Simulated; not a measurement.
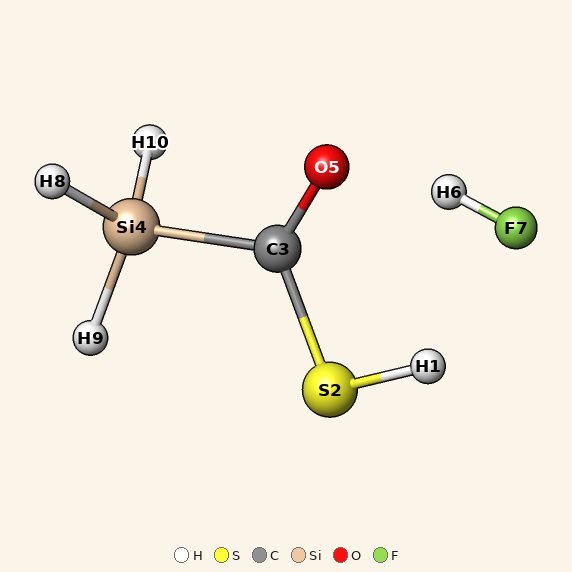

Harmonic vibrations computed with RKS PBE0-D4/def2-TZVP at a stationary point of the same level.

Is this a minimum or a saddle point?

A minimum: no imaginary frequency, and the lowest mode lies at 62 cm⁻¹.

How many vibrational modes are there, and where do they lie?

24 modes: 62, 75, 109, 160, 241, 374, 407, 512, 519, 606, 676, 799, 836, 869, 918, 933, 935, 1044, 1684, 2246, 2264, 2268, 2610, 3451 cm⁻¹.

The PBE0-D4/def2-TZVP vibrational analysis behind this (10 atoms in its input) took 2.4 min of wall time on 4 threads of Arm Neoverse V1. The host was shared, and the program was a development build.
